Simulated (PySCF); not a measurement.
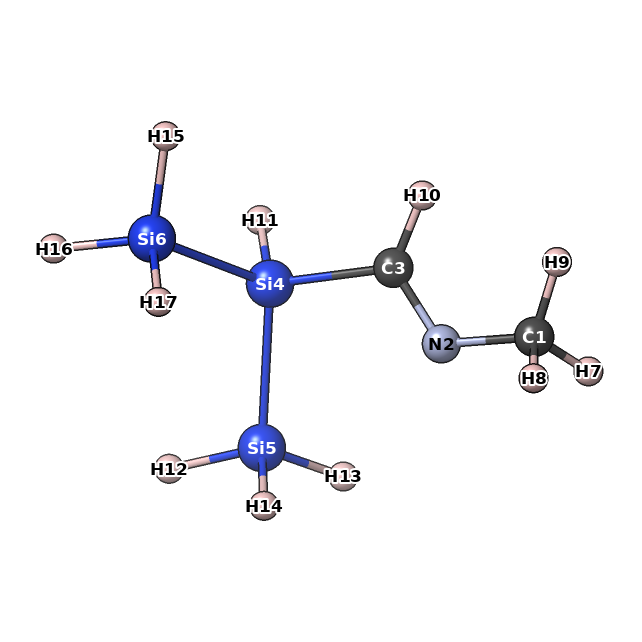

The geometry was computed by an optimisation with PBE0-D3(BJ)/def2-SVP. No frequency run is at hand to confirm it as a minimum. Properties computed with B3LYP/pcJ-1 indirect spin-spin coupling, non-relativistic, gas phase (PySCF 2.14.0). Isotopes: 13C, 1H, 15N, 29Si.

Give the spin–spin coupling constants of these pairs, with the number of bonds between them: C1/N2, Si5/H14, Si6/H17, N2/Si4, C3/Si6, Si4/H12, Si4/H16, Si4/H13.

```json
{"pair": "C1, N2", "bonds apart": "1", "J (Hz)": "4.7"}
{"pair": "Si5, H14", "bonds apart": "1", "J (Hz)": "−224.1"}
{"pair": "Si6, H17", "bonds apart": "1", "J (Hz)": "−211.3"}
{"pair": "N2, Si4", "bonds apart": "2", "J (Hz)": "17.7"}
{"pair": "C3, Si6", "bonds apart": "2", "J (Hz)": "−2.8"}
{"pair": "Si4, H12", "bonds apart": "2", "J (Hz)": "−15.3"}
{"pair": "Si4, H16", "bonds apart": "2", "J (Hz)": "−8.9"}
{"pair": "Si4, H13", "bonds apart": "2", "J (Hz)": "−4.0"}
```

Time and hardware: the B3LYP/pcJ-1 indirect spin-spin coupling run behind this (17 atoms in its input) took 2.2 min (wall time) on one thread (processor not recorded).
